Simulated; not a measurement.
## Run report: InGaP2, single-point calculation

- system: InGaP2 (8 atoms in the cell)
- method: DFT, r2SCAN, plane waves, PAW, no spin polarisation

The structure was built on a prototype by a generator; it need not be a known phase. The geometry comes from this level: r2SCAN. It belongs to a series of runs on one base structure; here: volume +6%. Figures and captions count atoms from 1; the log counts them from 0 in places.

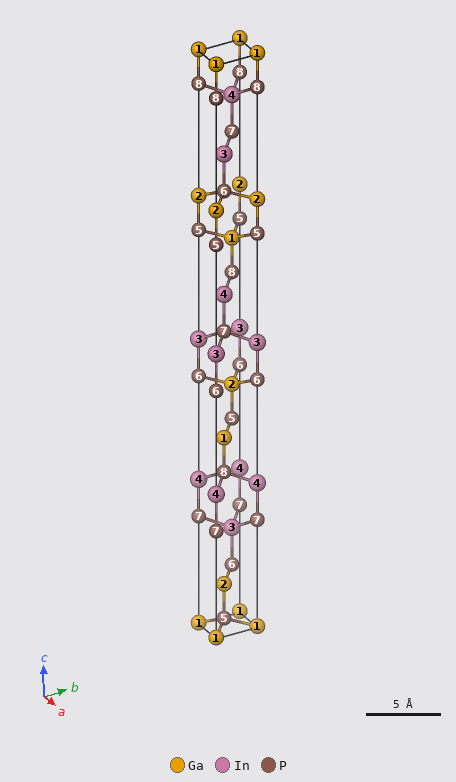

The input geometry (ball-and-stick view of the cell 3 times as large as that of the calculation, set on its symmetry axes, seen at an oblique angle; atoms are numbered from 1 in the order of the input). An atom can appear more than once, as a periodic image.

**The input**
```yaml
crystal:
  lattice:
    - [2.0465440186, 1.1815727401, 13.4318585117]
    - [-2.0465440186, 1.1815727401, 13.4318585117]
    - [0.0, -2.3631454801, 13.4318585117]
  atoms:
    - { symbol: Ga, position: [0.9976420414, -0.0023579586, -0.0023579586] }
    - { symbol: Ga, position: [0.2526551929, 0.2526551929, 0.2526551929] }
    - { symbol: In, position: [0.50278629, 0.50278629, 0.50278629] }
    - { symbol: In, position: [0.7477740989, 0.7477740989, 0.7477740989] }
    - { symbol: P, position: [0.3125020586, 0.3125020586, 0.3125020586] }
    - { symbol: P, position: [0.5674369062, 0.5674369062, 0.5674369062] }
    - { symbol: P, position: [0.8120095604, 0.8120095604, 0.8120095604] }
    - { symbol: P, position: [0.0571938516, 0.0571938516, 0.0571938516] }
kpoints:
  mp_grid: { grid: [6, 6, 6] }
hamiltonian:
  xc: r2scan
scf:
  occupations: { method: fixed }
  n_extra_bands: 6
output:
  forces: true
  stress: true
  eigenvalues: true
```

Run on 2 threads of Arm Neoverse V1, 24 GiB of memory available, shared host.

Launched with:
```bash
dft run input.yaml --threads 2 --pin off --max-ram 3686MiB --backend cpu --events-out ev --progress --plain --runs-dir out
```

**The program's output**
```
basis.fft_grid_basis auto: the FFT boxes are laid along the combinations [[1, 0, -1], [0, 1, -1], [0, 0, 1]] of the cell's own vectors, 4.093, 4.093 and 13.638 Å long. The dense box has 30×30×100 points. Along the cell's own vectors, as sized, it would have 100×100×100, 11.11 times as many. Of the 6 symmetry operations that the crystal satisfies within crystal.symmetry.tolerance (time reversal apart; of a slab, those that keep its plane) the dense box along the cell's own vectors carries 6, and the one as laid loses 4 of those. basis.fft_grid_basis: typed keeps the cell's own vectors: state it where this run's energies or levels are differenced outside the engine with another run's, or held beside a run that keeps those vectors.
scf.n_extra_bands = 6 over 36 filled bands (N_el = 72.0): the run solves 42 bands
Engine: dft, aarch64-unknown-linux-gnu
Pseudopotentials: kind: paw
Pseudopotential: Ga, paw, valence charge 13, recommended cutoff 500 eV (meta_gga), Ga.paw
Pseudopotential: In, paw, valence charge 13, recommended cutoff 500 eV (meta_gga), In.paw
Pseudopotential: P, paw, valence charge 5, recommended cutoff 500 eV (meta_gga), P.paw
Functional definition: r2SCAN
  parameter k0 = 0.174
  parameter k1 = 0.065
  parameter a1 = 4.9479
  exchange = r2scan_x(k0 = k0, k1 = k1, a1 = a1)
  correlation = r2scan_c
Crystal: 8 atoms, lattice volume = 194.881 Å³
Basis set: ecut = 500 eV, 4957 PW (Γ), FFT grids on a1−a3, a2−a3, a3, exchange–correlation on 120×120×400 points (64 copies of the dense FFT grid, shifted against one another)
Bands: 42, of which v1, the nominal top of the filled ones, is band 36 counted from 1 (35 counted from 0)
Symmetry: 6 space group operations
Space group: R3m (ITA 160), of the structure as read, at distance tolerance 5.8e-5 Å
k-points: 32 of 216 (time reversal used)
Non-local potential: Ga, projectors of the file, l = 0: 2, l = 1: 2, l = 2: 3, l = 3: 1
Non-local potential: In, projectors of the file, l = 0: 2, l = 1: 2, l = 2: 2, l = 3: 2
Non-local potential: P, projectors of the file, l = 0: 2, l = 1: 2, l = 2: 2
PAW form: soft (Blöchl's): semilocal exchange-correlation on the pseudo side does not see the compensation charge
PAW frozen core: Ga, regenerated for the run's functional (the file was generated under x = pbe(κ = 0.804, μ = 0.2195149727645171), c = pbe(β = 0.06672455060314922))
PAW frozen core: In, regenerated for the run's functional (the file was generated under x = pbe(κ = 0.804, μ = 0.2195149727645171), c = pbe(β = 0.06672455060314922))
PAW frozen core: P, regenerated for the run's functional (the file was generated under x = pbe(κ = 0.804, μ = 0.2195149727645171), c = pbe(β = 0.06672455060314922))
PAW one-centre angular grid: Ga, 590 points (default); XC on 160 Gauss nodes
PAW one-centre angular grid: In, 590 points (default); XC on 289 of its mesh's 2783 points in the sphere
PAW one-centre angular grid: P, 302 points (default); XC on 160 Gauss nodes
Initial density: superposition of atomic densities (neutral atoms: chi_scale 0, normalization atom), corrected by the library's trained network
Initial wavefunctions: pseudopotential atomic-orbital guess
Functional: x = r2scan, c = r2scan; τ floored in thin density (d = 2e-4 eV/Å³)
SCF iter   1: F=—  HF=-21843.939072 eV  |F-HF|=—  |Δ(HF+E_count)|=         —  Δρ=7.58e-3  dr2=9.07e-2  dr2_τ=3.01e-2  ethr=1.77e-3  ⟨swp⟩=5.8  Hψ=5198  notcnv=0  defer=121
preconditioner: auto → Resta (q_TF=auto, 2.311 Å⁻¹)  ε∞=3.7  [insulator: Δε(μ)=0.832 eV  Ē_g=13.698 eV  n_scr=44 (ndim 8)  ℏωp=22.6 eV  f_vac=0.026  ε∞_Penn≈3.7]
SCF iter   2: F=—  HF=-21843.957172 eV  |F-HF|=—  |Δ(HF+E_count)|=   1.81e-2  Δρ=2.46e-3  dr2=8.32e-3  dr2_τ=3.61e-4  ethr=1.26e-4  ⟨swp⟩=3.0  Hψ=2883  notcnv=0  defer=126
SCF iter   3: F=—  HF=-21843.956457 eV  |F-HF|=—  |Δ(HF+E_count)|=   7.16e-4  Δρ=1.64e-3  dr2=2.99e-3  dr2_τ=5.71e-5  ethr=1.16e-5  ⟨swp⟩=2.2  Hψ=2524  notcnv=0  defer=128
SCF iter   4: F=—  HF=-21843.956704 eV  |F-HF|=—  |Δ(HF+E_count)|=   2.48e-4  Δρ=3.69e-4  dr2=3.18e-4  dr2_τ=8.69e-6  ethr=4.16e-6  ⟨swp⟩=2.0  Hψ=2488  notcnv=0  defer=128
SCF iter   5: F=—  HF=-21843.956754 eV  |F-HF|=—  |Δ(HF+E_count)|=   5.00e-5  Δρ=8.75e-5  dr2=3.19e-5  dr2_τ=8.46e-7  ethr=4.42e-7  ⟨swp⟩=2.0  Hψ=2322  notcnv=0  defer=127
SCF iter   6: F=—  HF=-21843.956788 eV  |F-HF|=—  |Δ(HF+E_count)|=   3.42e-5  Δρ=3.59e-5  dr2=4.32e-6  dr2_τ=9.52e-8  ethr=4.43e-8  ⟨swp⟩=2.6  Hψ=2088  notcnv=0  defer=125
SCF iter   7: F=—  HF=-21843.956790 eV  |F-HF|=—  |Δ(HF+E_count)|=   1.39e-6  Δρ=6.86e-6  dr2=1.25e-7  dr2_τ=6.31e-9  ethr=5.99e-9  ⟨swp⟩=2.1  Hψ=2091  notcnv=0  defer=125
SCF iter   8: F=-21843.956790 eV  HF=-21843.956790 eV  |F-HF|=3.81e-9  |Δ(HF+E_count)|=   4.48e-8  Δρ=1.81e-6  dr2=1.18e-8  dr2_τ=5.61e-10  ethr=1.39e-10  ⟨swp⟩=14.8  Hψ=7361  notcnv=0
SCF 1 converged in 8 iterations: F = -21843.956790 eV  dr2 = 1.18e-8
  greatest PAW one-centre occupation: 0.994 electrons in one spin orbital (limit 2), on the Ga atom at site 0 (counted from 0), in its partial waves of l = 2
SCF converged after 8 iterations
Free energy (F): -21843.956790 eV
Harris-Foulkes:  -21843.956790 eV  (|F-HF|=3.81e-9)
Internal energy: -21843.956790 eV  (E = F + TS)
E sigma→0 (E₀):  -21843.956790 eV
Fermi energy:    6.137561 eV
--- Per-component energies (eV) ---
  E_band       = -309.855260
  E_kinetic    = 988.701645
  E_local      = -7461.646208  (includes V_loc(G=0)·N_el)
  E_nonlocal   = 1724.019608
  E_hartree    = 3253.295267
  E_xc         = -755.363884
  E_vxc        = -585.728186  (∫ρ·V_xc dr)
  E_paw        = -14683.992590  (= ΣΔE_a)
  E_vpaw       = -1514.069021  (= ΣTr[D̂ρ^β])
  E_aug_tail   = -0.000068  (compensation charges beyond the density's cutoff)
  E_vtau       = 32.276945  (kinetic-family band-sum trace: ∫τ·v_τ [+ j·A + Jᵃ·Aᵃ] dr)
  E_ewald      = -4909.232143
  E_core_change = 0.261583  (= ΣΔE_core)
  E_smearing   = -0.000000  (= −TS)
  E_closure    = -0.000000  (closes the sum)
  Σ components = -21843.956790   (vs F -21843.956790, Δ=0.00e0)
--- Forces (eV/Å), atoms counted from 1 ---
  atom   1  Ga    -0.00000000     0.00000000     0.08185922
  atom   2  Ga    -0.00000000     0.00000000     0.08265643
  atom   3  In    -0.00000000    -0.00000000    -0.08863747
  atom   4  In    -0.00000000    -0.00000000    -0.08732761
  atom   5  P      0.00000000    -0.00000000    -0.07974745
  atom   6  P      0.00000000    -0.00000000    -0.04948084
  atom   7  P      0.00000000     0.00000000     0.08601364
  atom   8  P      0.00000000     0.00000000     0.05465743
  max |Σ_I F_I| component: 6.65e-6 eV/Å
--- Stress (GPa, compression-positive) ---
       -3.858252       0.000000       0.000000
        0.000000      -3.858252      -0.000000
        0.000000      -0.000000      -4.046629
  P = ⅓ Tr σ = -3.9210 GPa (-39.210 kbar)
--- Band table (eV; the first three rows and the last of 32) ---
  k-point 0: bands = ["-9.0477", "-9.0114", "-8.9823", "-8.9823", "-8.9687", "-8.9687", "-8.9179", "-8.9179", "-8.9056", "-8.9056", "-8.6131", "-8.5625", "-8.5439", "-8.5439", "-8.5201", "-8.5201", "-8.4015", "-8.4015", "-8.3821", "-8.3821", "-6.0524", "-5.3081", "-5.2241", "-4.2215", "-0.0233", "2.3630", "2.3727", "4.8256", "4.8256", "5.3306", "5.3306", "5.6432", "5.6432", "5.9178", "6.1376", "6.1376", "6.9647", "7.2316", "8.1739", "8.6216", "10.1689", "10.1689"]
  k-point 1: bands = ["-9.0490", "-9.0138", "-8.9903", "-8.9769", "-8.9679", "-8.9622", "-8.9207", "-8.9175", "-8.9083", "-8.9046", "-8.6346", "-8.5894", "-8.5312", "-8.5288", "-8.5076", "-8.5032", "-8.4108", "-8.3993", "-8.3889", "-8.3790", "-5.7760", "-5.0794", "-4.9285", "-4.0169", "0.0881", "1.9412", "2.3211", "3.5554", "3.8164", "4.2537", "4.4108", "4.7475", "4.8783", "5.4409", "5.6859", "5.7711", "8.1133", "8.3895", "9.0443", "9.5240", "9.8250", "10.3087"]
  k-point 2: bands = ["-9.0566", "-9.0194", "-9.0054", "-8.9674", "-8.9616", "-8.9502", "-8.9271", "-8.9147", "-8.9120", "-8.9019", "-8.6810", "-8.6407", "-8.5094", "-8.5045", "-8.4785", "-8.4741", "-8.4272", "-8.3979", "-8.3880", "-8.3679", "-5.0418", "-4.4241", "-4.2686", "-3.5844", "-0.0352", "0.6773", "1.2860", "1.7841", "2.6987", "3.5733", "3.7989", "4.0621", "4.2552", "4.9383", "4.9579", "5.2094", "8.0298", "8.3316", "8.6511", "8.9926", "9.2929", "10.6453"]
  k-point 31: bands = ["-9.0477", "-9.0115", "-8.9823", "-8.9823", "-8.9687", "-8.9687", "-8.9179", "-8.9179", "-8.9056", "-8.9056", "-8.6129", "-8.5627", "-8.5439", "-8.5439", "-8.5201", "-8.5201", "-8.4015", "-8.4015", "-8.3821", "-8.3821", "-5.9889", "-5.6417", "-4.6546", "-4.5536", "0.5754", "0.8392", "4.2493", "4.4916", "4.8387", "4.8387", "5.2555", "5.2555", "5.7817", "5.7817", "6.0549", "6.0549", "7.2308", "7.5450", "8.3549", "8.5378", "10.2130", "10.2791"]
```

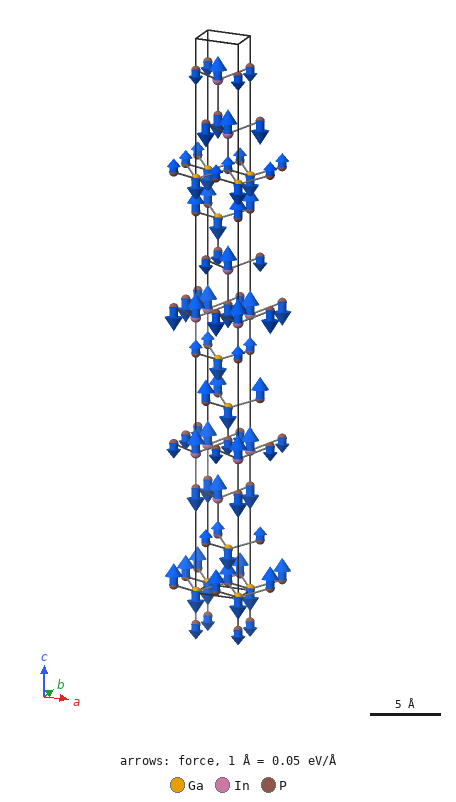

Forces on the atoms as blue arrows (ball-and-stick view of the cell 3 times as large as that of the calculation, set on its symmetry axes, seen slightly off an axis; bonded neighbours outside the cell are drawn too). The largest act on In3, In4 (0.09 eV/Å); P7 (0.09 eV/Å); Ga1, Ga2 (0.08 eV/Å); P5 (0.08 eV/Å), among others. Atoms are counted from 1 in the order of the input and aren't labelled in the picture. The geometry is not a stationary point of this energy.

**Summary**

```tsv
quantity	value
outcome	converged
space group (tolerance 0.01 Å)	R3m (160)
electrons treated	72
free energy	−21843.9568 eV
Fermi energy	6.138 eV
gap on the k-point mesh	0.83 eV
pressure	−3.92 GPa
largest force (length of the vector)	0.089 eV/Å
wall time	34 s (CPU time 67 s)
peak memory	0.83 GiB
```
